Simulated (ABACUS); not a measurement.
System: Ba₂Tl₅V₃O₁₂, space group C2 (No. 5) (cell built by us, not taken from a database).

Starting cell:
```
Ba V Tl O
1.0
     6.48991   -6.67692   -0.04765
     6.48991    6.67692   -0.04765
    -1.96739    0.00000    5.75220
Ba V Tl O
2 3 5 12
Direct
  0.47917 0.52083 0.00000
  0.79264 0.20736 0.00000
  0.65694 0.94605 0.25735
  0.05395 0.34306 0.74265
  0.57442 0.42558 0.50000
  0.49835 0.85629 0.63726
  0.14371 0.50165 0.36274
  0.01508 0.98492 0.50000
  0.30964 0.12677 0.21892
  0.87323 0.69036 0.78108
  0.00390 0.26325 0.44275
  0.59719 0.60676 0.67706
  0.91333 0.42820 0.84635
  0.52536 0.79943 0.20594
  0.68766 0.41628 0.31356
  0.09251 0.20316 0.88601
  0.58372 0.31234 0.68644
  0.79684 0.90749 0.11399
  0.57180 0.08667 0.15365
  0.20057 0.47464 0.79406
  0.73675 0.99610 0.55725
  0.39324 0.40281 0.32294
```

Calculation (ABACUS 3.10.1): DFT in plane waves or numerical atomic orbitals with pseudopotentials, collinear spins; energies at scaled volumes of the given cell, shape and fractions fixed, counted from the fit's minimum, third-order Birch-Murnaghan fit. Level: PBE, collinear spin.

- k mesh: 2×2×4
- occupations: Fermi–Dirac
- smearing width: 0.05 eV
- potentials: SG15 ONCV 1.2 PBE
- wave cutoff: 1361 eV
- density cutoff: 5442 eV
- program settings: basis TZDP

Predict the energy and pressure against volume. The volume takes the values 21.25, 22.15, 23.05, 23.96 Å³/atom.

A third-order Birch–Murnaghan fit gives V0 = 22.79 Å³/atom, B0 = 70.7 GPa and B′ = 4.3. The energy is 26.08 meV/atom at volume 21.25 Å³/atom and 12.13 meV/atom at 23.96 Å³/atom; the lowest computed point is at volume 23.05 Å³/atom (0.67 meV/atom). The pressure falls from 5.75 GPa at volume 21.25 Å³/atom to −3.18 GPa at 23.96 Å³/atom, and changes sign near 22.81 Å³/atom.

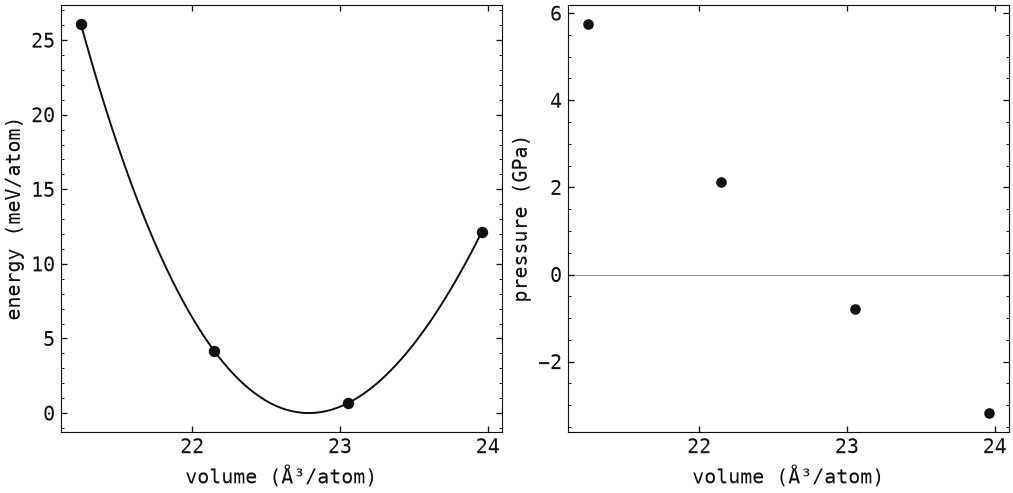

Caveats: home made orbitals; spin-orbit coupling left out, heavy elements; shape and atomic fractions are frozen while scaling, which makes layered, chain and framework solids too stiff.

Run times: 4 of the runs behind this (PBE equation of state; inputs of 22 atoms) took 1.7 to 1.8 min of wall time each, on 8 MPI ranks of AMD EPYC 9R45 (Zen 5). The hosts were shared with other jobs, which can slow a run.
